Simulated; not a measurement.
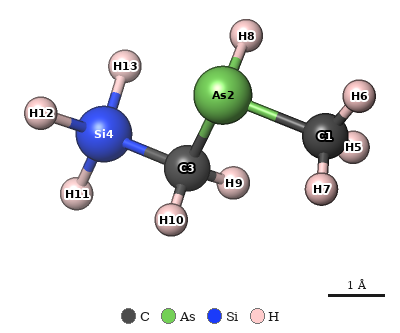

C₂H₉AsSi, before the relaxation. A ball-and-stick model, seen at a tilt.

The start comes from PBE-D4/def2-SVP.

These are results of an electronic-structure code, RKS PBE0-D4/def2-TZVP, not measurements.

Input file:
```yaml
crystal:
  periodic: [false, false, false]
  atoms:
    - {symbol: C, position_ang: [-0.873042, 2.256125, 0.045152]}
    - {symbol: As, position_ang: [0.141353, 0.857429, 1.034520]}
    - {symbol: C, position_ang: [0.440906, -0.387858, -0.503214]}
    - {symbol: Si, position_ang: [0.850778, -2.157821, 0.027679]}
    - {symbol: H, position_ang: [-1.671820, 1.824920, -0.588844]}
    - {symbol: H, position_ang: [-1.321302, 2.960603, 0.773174]}
    - {symbol: H, position_ang: [-0.163999, 2.819083, -0.594186]}
    - {symbol: H, position_ang: [-1.119659, 0.122085, 1.542115]}
    - {symbol: H, position_ang: [-0.446589, -0.393991, -1.169894]}
    - {symbol: H, position_ang: [1.295374, 0.019758, -1.084353]}
    - {symbol: H, position_ang: [1.159326, -3.017232, -1.171341]}
    - {symbol: H, position_ang: [2.046181, -2.172443, 0.943687]}
    - {symbol: H, position_ang: [-0.317105, -2.765158, 0.760205]}
basis:
  gaussian: {orbitals: def2-TZVP}
hamiltonian: {xc: pbe0, dispersion: d4}
relax: {f_tol: 0.005, max_steps: 150}
```

Command:
```bash
dft run in.yaml --threads 4 --pin off --events-out ev --progress --plain --max-ram 10444MiB
```

Q: Predict the outcome.

A: The largest moves after the best rigid fit, 0.11 Å, are those of H12 and H13. By element the largest moves are H 0.11 Å, As 0.06 Å, Si 0.04 Å, C 0.03 Å. Near-neighbour distances that change, for instance: As2–C3 2.001 → 1.976 Å, C3–Si4 1.893 → 1.870 Å, C1–As2 1.991 → 1.969 Å, Si4–H11 1.507 → 1.489 Å. The energy falls by 5.03 kJ/mol in 11 geometry steps. Largest force component: 0.44 eV/Å at the start, 0.0046 eV/Å at the end.

Step by step:

```tsv
step	E − E(0), kJ/mol	largest force component, eV/Å
0	0.00	0.4418
1	-4.61	0.1293
2	-4.95	0.0633
3	-5.00	0.0209
4	-5.01	0.0075
5	-5.02	0.0058
6	-5.02	0.0107
7	-5.02	0.0135
8	-5.03	0.0110
9	-5.03	0.0156
10	-5.03	0.0074
11	-5.03	0.0046
```

The structure at the end:

```xyz
13

C    -0.8811    2.2226    0.0491
As    0.1848    0.8614    0.9906
C     0.4632   -0.3760   -0.5252
Si    0.8207   -2.1265    0.0275
H    -1.6837    1.7751   -0.5368
H    -1.3047    2.9120    0.7805
H    -0.2185    2.7837   -0.6115
H    -1.0167    0.1114    1.5621
H    -0.4110   -0.3658   -1.1814
H     1.3156    0.0056   -1.0944
H     1.1775   -2.9884   -1.1328
H     1.9521   -2.1455    0.9934
H    -0.3777   -2.7040    0.6937
```

The end point in the same view:

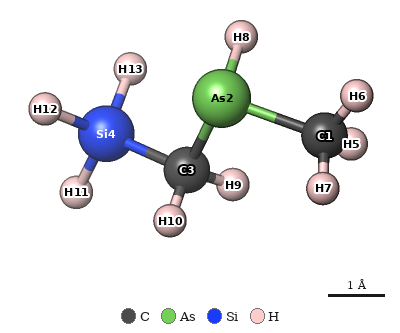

Time and hardware: a run of the PBE0-D4/def2-TZVP relaxation behind this (13 atoms in its input) took 64 s of wall time on 4 threads of virtual AMD Turin. The host was shared, and the program was a development build.
